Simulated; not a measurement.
```sh
dft run in.yaml --threads 2 --pin off --events-out ev --progress --plain --max-ram 4352MiB
```

```yaml
crystal:
  periodic: [false, false, false]
  atoms:
    - {symbol: C, position_ang: [1.007377, 0.831451, -1.032629]}
    - {symbol: C, position_ang: [0.330433, 0.256612, -0.213002]}
    - {symbol: B, position_ang: [-0.495280, -0.448122, 0.814381]}
    - {symbol: I, position_ang: [-2.194956, -1.550636, 0.215238]}
    - {symbol: H, position_ang: [1.600934, 1.336573, -1.759850]}
    - {symbol: H, position_ang: [-0.248508, -0.425879, 1.975864]}
basis:
  gaussian: {orbitals: def2-TZVPP}
hamiltonian: {xc: {name: wB97M-V}}
```

Describe the molecule in this file.

Formula C2H2BI. This geometry has Cs symmetry. All atoms lie on one plane. Coordination: 2 C linear; 1 B trigonal planar.

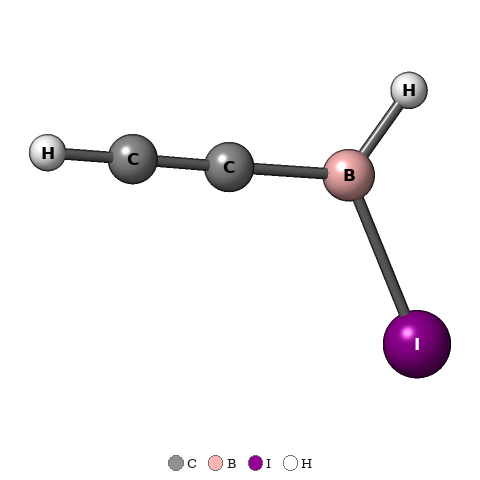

The wB97M-V/def2-TZVPP run behind this (6 atoms in its input) took 9 s of wall time on 2 threads of Arm Neoverse V1. The host was shared, so the time is rough. The program was a development build.
